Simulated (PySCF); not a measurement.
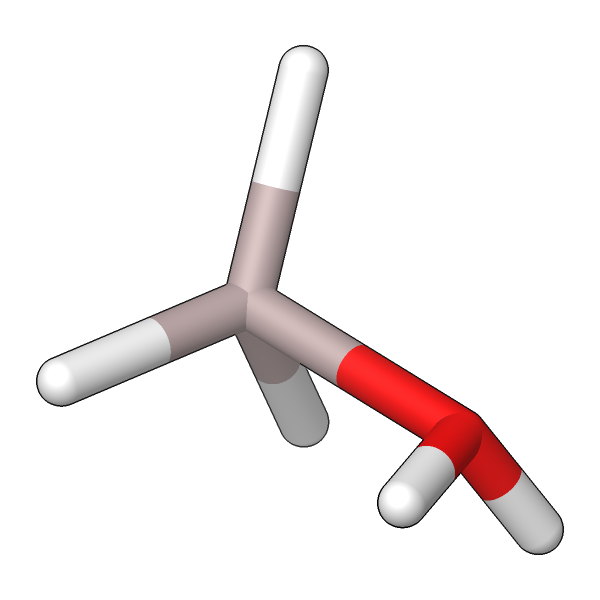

Figure made from data computed with PySCF.

Stick drawing of a structure. Colours: aluminium light grey, hydrogen white, oxygen red.

Question: Which formula does it have?

Answer: AlH5O, 7 atoms: 1 aluminium, 5 hydrogen and 1 oxygen.

Question: How many sets of symmetry-equivalent atoms are there?

Answer: 5: 1 Al, 2 H, 1 H, 2 H, 1 O.

Question: What is the point group of this geometry?

Answer: Cs.

Question: How many bonds of each kind are drawn?

Answer: 3 Al–H, 2 O–H, 1 Al–O. Sticks follow a distance rule.

Timing: the PBE0-D4/def2-TZVP run behind this (7 atoms in its input) took 51 s of wall time on 4 threads of Arm Neoverse V2. The host was shared with other jobs.
